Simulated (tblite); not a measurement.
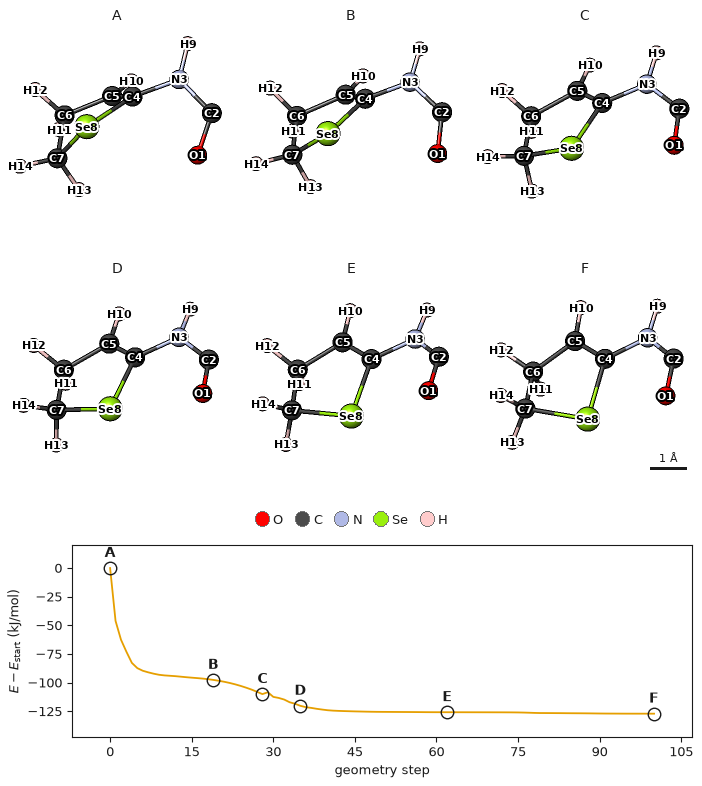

Frames of a relaxation of C5H6NOSe (multiplicity 2), marked on the history of the run. A ball-and-stick model, seen from a free direction.

These are results of GFN2-xTB geometry optimisation, gas phase in tblite 0.8.0, not measurements. 

Describe the path.

Answer. After 100 geometry steps the energy has fallen by 127.0 kJ/mol. The largest move after the best rigid fit is that of Se8, 1.57 Å. Largest moves by element: Se 1.57 Å, H 1.02 Å, O 0.78 Å, C 0.38 Å, N 0.19 Å. Near-neighbour distances that change, for instance: O1–Se8 3.217 → 2.580 Å, C2–Se8 3.539 → 3.018 Å, C6–Se8 2.557 → 2.860 Å, C2–N3 1.432 → 1.328 Å. Among the angles between lasting bonds that change: C6–C7–Se8 93.1° → 107.9°, O1–C2–N3 117.2° → 127.6°, C5–C4–Se8 105.8° → 115.7°. Among other motions, torsion angles change about N3–C4 by about 60°. From step 0 to 19: Se8 moves most (0.29 Å), energy −97.6 kJ/mol. From step 19 to 28: Se8 moves most (0.51 Å), energy −12.4 kJ/mol. From step 28 to 35: Se8 moves most (0.32 Å), energy −10.2 kJ/mol. From step 35 to 62: Se8 moves most (0.35 Å), energy −5.56 kJ/mol. From step 62 to 100: H atoms move most (0.28 Å), energy −1.26 kJ/mol.

Time and hardware: the GFN2-xTB geometry optimisation behind this (14 atoms in its input) needed 0.63 s (wall time) on one thread of Arm Neoverse V2, with a peak memory of 0.18 GiB. The host was shared with other jobs, which can slow a run.
